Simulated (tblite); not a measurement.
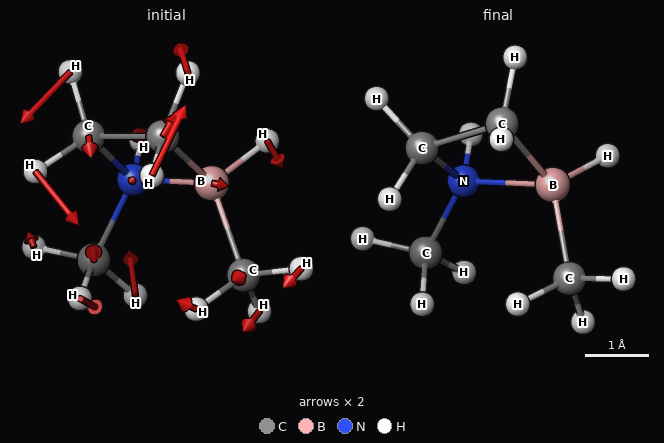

The structure of C$_{4}$H$_{12}$BN before (left) and after (right) a relaxation, at one scale. The red arrows give the displacements, 2 times their true length.

A ball-and-stick model, seen from a free direction.

These are results of GFN2-xTB geometry optimisation, gas phase (tblite 0.8.0), not measurements. 

### What changed between the two?

An H atom moves most after the best rigid fit: 0.65 Å. By element the largest moves are H 0.65 Å, C 0.27 Å, B 0.15 Å, N 0.06 Å. Among the contacts that change: B–N 1.554 → 1.686 Å, B–C 1.582 → 1.639 Å, C–H 1.118 → 1.088 Å, H–N 1.042 → 1.015 Å. Bond angles that change, for instance: B–N–C 117.0° → 124.4°, H–C–H 114.4° → 107.8°, C–B–H 112.2° → 118.6°. Groups turn about C–N by about 25°, C–C by about 20°, B–N by about 20°. After 104 geometry steps the energy has fallen by 11.4 kcal/mol.

Timing: the GFN2-xTB geometry optimisation behind this (18 atoms in its input) took 1.3 s of wall time on one thread of Intel Xeon at 2.5 GHz, with a peak memory of 0.18 GiB. The host was shared with other jobs.
